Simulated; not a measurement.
# LiS2: one candidate of a structure search, part 2 of 2

Aim: relax a trial structure of LiS2 and see where it ends.

DFT PBE+D3(BJ), scalar-relativistic, plane waves, PAW. Earlier steps stand in the parts before.

### 4 Coarse relaxation, continued

The last step of the unfinished run is taken as the new start.

The input, input.yaml:

```yaml
crystal:
  lattice:
    - [2.9943638292, 2.9e-09, 0.0]
    - [-1.4971819171, 2.5931951428, 0.0]
    - [0.0, 0.0, 38.82305112]
  atoms:
    - { symbol: Li, position: [1.0, 0.0, 0.2146213351] }
    - { symbol: Li, position: [0.6666666667, 0.3333333333, 0.3520523128] }
    - { symbol: S, position: [0.3333333333, 0.6666666667, 0.1708334101] }
    - { symbol: S, position: [0.6666666667, 0.3333333333, 0.2615210867] }
    - { symbol: S, position: [1.0, 0.0, 0.3051525612] }
    - { symbol: S, position: [0.3333333333, 0.6666666667, 0.3958402378] }
  periodic: [true, true, false]
basis:
  ecutwfc: 420
kpoints:
  mp_grid: { grid: [6, 6, 1] }
hamiltonian:
  xc: pbe
  dispersion: d3bj
scf:
  occupations: { method: gaussian, width: 0.1 }
  lower_state_search: "off"
output:
  forces: true
  stress: true
  eigenvalues: true
relax:
  adjacent_minimum: "off"
  f_tol: 0.04
  max_steps: 70
  cell: { stress_2d_tol: 0.16 }
```

Run with:

```
$ dft run input.yaml --threads 1 --pin off --max-ram 2048MiB --backend cpu --events-out ev --progress --plain --runs-dir out
```

The log of the run, cut to the lines that bear on the results:

```text
[...]
relax step   5: F+E_penalty+E_count = -4018.59318752 eV  Δ(F+E_penalty+E_count) = +5.592e-5 eV  max|allowed force component| = 9.623e-3 eV/Å  Δτ_max = 0.0000 Å  P = -0.100 N/m  Ω = 314.948 Å³  fix = [c, alpha, beta]  reactions: c -0.000 N/m  stress off target by 1.00e-1 N/m on what of the [...]
SCF converged after 7 iterations
Free energy (F): -4018.593188 eV
[...]
E sigma→0 (E₀):  -4018.577569 eV
Entropy (-TS):   -0.031237 eV (-5.206 meV/atom)
Fermi energy:    -6.303926 eV
[...]
--- Forces (eV/Å), atoms counted from 1 ---
  atom   1  Li     0.00000000     0.00000000     0.00057559
  atom   2  Li    -0.00000000    -0.00000000    -0.00057559
  atom   3  S      0.00000000     0.00000000     0.00406019
  atom   4  S     -0.00000000    -0.00000000     0.00962268
  atom   5  S      0.00000000     0.00000000    -0.00962268
[...]
--- Relaxed structure (4 steps of the walk, 4 accepted, 1 SCFs on fresh bases) ---
  F+E_penalty+E_count = -4018.59318752 eV   max|allowed force component| = 9.623e-3 eV/Å   (the final SCF, on the basis selected at the relaxed cell)
  cell:  # Å, volume = 314.9483 Å³
    - [2.968467809071792, 2.868352991932731e-9, -4.806499335428009e-128]
    - [-1.4842339070199624, 2.57076853153833, -1.1256152531032994e-128]
    - [-6.624731652789158e-127, -5.616216074563242e-127, 41.27090314829226]
  atoms:
    - { symbol: Li, position: [1.0, 4.362583486851804e-128, 0.1996930355661081] }
    - { symbol: Li, position: [0.6666666666666667, 0.33333333333333337, 0.3333701717431536] }
    - { symbol: S, position: [0.33333333333333337, 0.6666666666666667, 0.15786710204615187] }
    - { symbol: S, position: [0.6666666666666667, 0.33333333333333337, 0.2458629774308195] }
    - { symbol: S, position: [1.0, 6.27430484361059e-128, 0.2872002298784422] }
    - { symbol: S, position: [0.33333333333333337, 0.6666666666666667, 0.3751961052631098] }
```

Run time: 23 s. Hardware: 1 thread of Arm Neoverse V1, shared host; peak memory 0.49 GiB.

### 5 Final relaxation

The end of the coarse run is the new start.

The input, input.yaml:

```yaml
crystal:
  lattice:
    - [2.9684678091, 2.9e-09, 0.0]
    - [-1.484233907, 2.5707685315, 0.0]
    - [0.0, 0.0, 41.2709031483]
  atoms:
    - { symbol: Li, position: [1.0, 0.0, 0.1996930356] }
    - { symbol: Li, position: [0.6666666667, 0.3333333333, 0.3333701717] }
    - { symbol: S, position: [0.3333333333, 0.6666666667, 0.157867102] }
    - { symbol: S, position: [0.6666666667, 0.3333333333, 0.2458629774] }
    - { symbol: S, position: [1.0, 0.0, 0.2872002299] }
    - { symbol: S, position: [0.3333333333, 0.6666666667, 0.3751961053] }
  periodic: [true, true, false]
basis:
  ecutwfc: 420
kpoints:
  mp_grid: { grid: [15, 15, 1] }
hamiltonian:
  xc: pbe
  dispersion: d3bj
scf:
  occupations: { method: gaussian, width: 0.1 }
output:
  forces: true
  stress: true
  eigenvalues: true
  write_density: true
  write_potential: true
  elf: true
  volumetric_format: npy
relax:
  adjacent_minimum: "off"
  f_tol: 0.01
  max_steps: 80
  cell: { stress_2d_tol: 0.02 }
```

Run with:

```
$ dft run input.yaml --threads 1 --pin off --max-ram 2048MiB --backend cpu --events-out ev --progress --plain --runs-dir out
```

The log of the run, cut to the lines that bear on the results:

```text
Warning: RAYON_NUM_THREADS=1 ignored (pool sized by the plan → 1); use --threads N
[...]
[... 4 set-up lines as earlier in the session ...]
[...]
Crystal: 6 atoms, lattice volume = 314.948 Å³
Basis set: ecut = 420 eV, 6041 PW (Γ), exchange–correlation on 40×40×576 points (8 copies of the dense FFT grid, shifted against one another)
Bands: 21, of which v1, the nominal top of the filled ones, is band 15 counted from 1 (14 counted from 0)
[... 1 set-up line as earlier in the session ...]
Space group: P-3m1 (ITA 164), of the structure as read, at distance tolerance 6.8e-5 Å
k-points: 27 of 225
[...]
SCF iter   1: F=—  HF=-4018.743131 eV  |F-HF|=—  |Δ(HF+E_count)|=         —  Δρ=3.38e-3  dr2=2.55e-1  ethr=1.77e-3  ⟨swp⟩=16.1  Hψ=5677  notcnv=0
[...]
  ° read free of the cell's end (the report's vacuum.weakly_bound_levels)
--- Relaxed structure (5 steps of the walk, 5 accepted, 1 SCFs on fresh bases) ---
  F+E_penalty+E_count = -4018.73713423 eV   max|allowed force component| = 1.482e-4 eV/Å   (the final SCF, on the basis selected at the relaxed cell)
  cell:  # Å, volume = 315.9035 Å³
    - [2.9729658400327907, 2.868848691088686e-9, 2.3721678777924567e-127]
    - [-1.486482922500891, 2.574663940617316, -7.344476847097251e-128]
    - [3.298048589776952e-126, 7.250530706103228e-127, 41.2709031483]
  atoms:
    - { symbol: Li, position: [0.9999999999999999, -5.615096446905361e-128, 0.199392113521817] }
    - { symbol: Li, position: [0.6666666666666666, 0.33333333333333326, 0.333671093778183] }
    - { symbol: S, position: [0.3333333333333333, 0.6666666666666666, 0.15818249904562676] }
    - { symbol: S, position: [0.6666666666666666, 0.33333333333333326, 0.24600310428517652] }
    - { symbol: S, position: [0.9999999999999999, -8.083921354845636e-128, 0.2870601030148234] }
    - { symbol: S, position: [0.3333333333333333, 0.6666666666666666, 0.37488070825437325] }
```

Run time: 90 s. Hardware: 1 thread of Arm Neoverse V1, shared host; peak memory 0.53 GiB.

Relaxation path:

```tsv
step	energy from step 1 (eV/cell)	largest force component (eV/Å)	area (Å²)
1	0.0000	0.0970	7.631
2	-0.0018	0.0483	7.661
3	-0.0024	0.0110	7.657
4	-0.0024	0.0049	7.656
5	-0.0025	0.0001	7.654
6	-0.0025	0.0001	7.654
```

Step 1 is the start. The plane-wave basis is chosen anew at step 6, where the geometry repeats and the energy can jump.

```tsv
	before	after
a (Å)	2.968	2.973
b (Å)	2.968	2.973
γ (°)	120.0	120.0
area (Å²/atom)	1.27	1.28
thickness between outermost nuclei (Å)	8.97	8.94
shortest distance (Å)	2.418	2.412
layer group	p-3m1 (No. 72)	p-3m1 (No. 72)
```

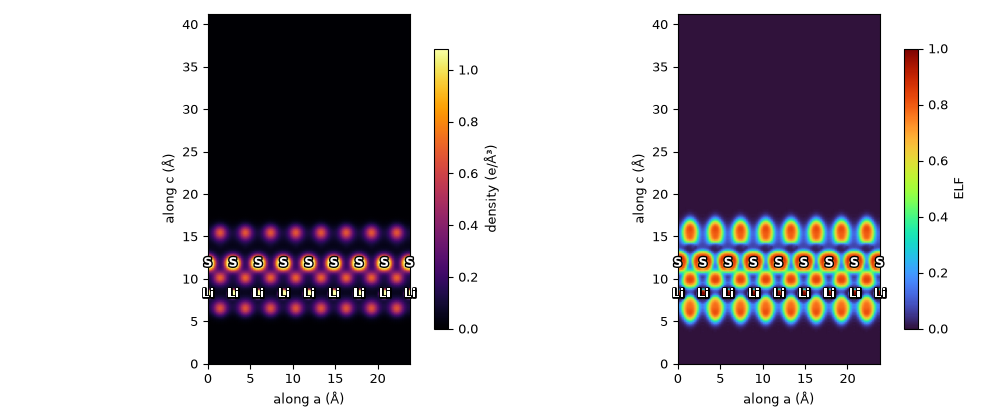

Density (left) and ELF (right) in a lattice plane of the grid's cell (edges 2.97 and 41.27 Å, at 0.000 of the third edge), which holds Li and S. Only atoms in the plane are labelled; the density scale stops at 1.08 e/Å³. Both are smooth fields of the valence electrons: close to the nuclei they are not physical.

Maxima of ELF outside the ion cores: 0.96 beside S, off the lines to its neighbours, 0.9 Å from S; 0.87 on the S–Li line, 0.9 Å from S; 0.87 in the shell around S, 0.8 Å from S.

### 6 Results

What follows sums up all 2 parts. Changes of volume or cell count from the first structure of part 1.

```
                              quantity                                 value
symmetry at the end (tolerance 0.05 Å)            layer group p-3m1 (No. 72)
                          relaxed cell  a = 2.973 Å, b = 2.973 Å, γ = 120.0°
                                  area                          1.28 Å²/atom
    thickness between outermost nuclei                                8.94 Å
              energy over the elements                         +0.01 eV/atom
                       gap on the mesh                          none (metal)
```

In words: The layer group p-3m1 (No. 72) is kept, and the area per atom shrinks by 1.9 % from the first guess. The formation energy of this structure is too near zero to say whether it is bound against the elements. No finished test with a distortion of lower symmetry is shown, so the end may be a saddle point. The final runs have no spin polarisation, so no magnetic state was tried and one may lie lower.
